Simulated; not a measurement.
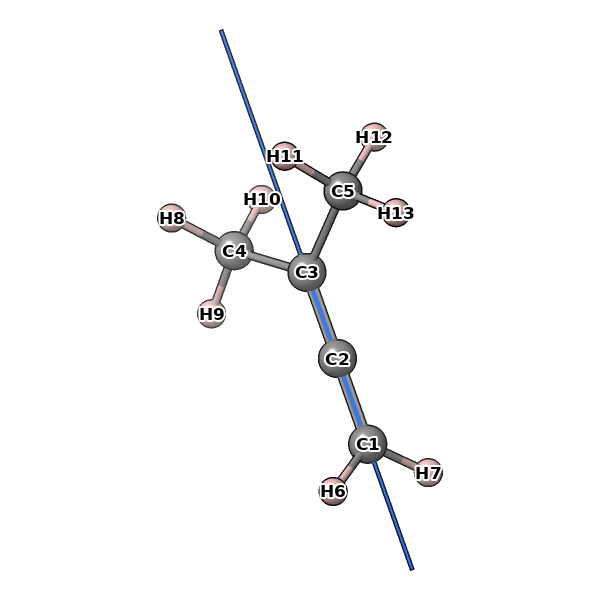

A line through the centre of mass is drawn in. Depth is shown by fading: the farther an atom, the more it takes the colour of the background. The computed structure is the end point of a PBE-D4/def2-SVP optimisation. No frequency run is at hand to confirm it as a minimum.

> Is the line a proper rotation axis of the structure, and of what order?

Yes, a C2 axis. A turn by 180° leaves C1, C2, C3 in place and moves C4 ↔ C5; H6 ↔ H7; H8 ↔ H12; H9 ↔ H13; H10 ↔ H11. The point group is C2v.

A run of the calculation behind this (13 atoms in its input) took 9.5 s of wall time on 4 threads of Arm Neoverse V1. The host was shared with other jobs. The program was a development build.
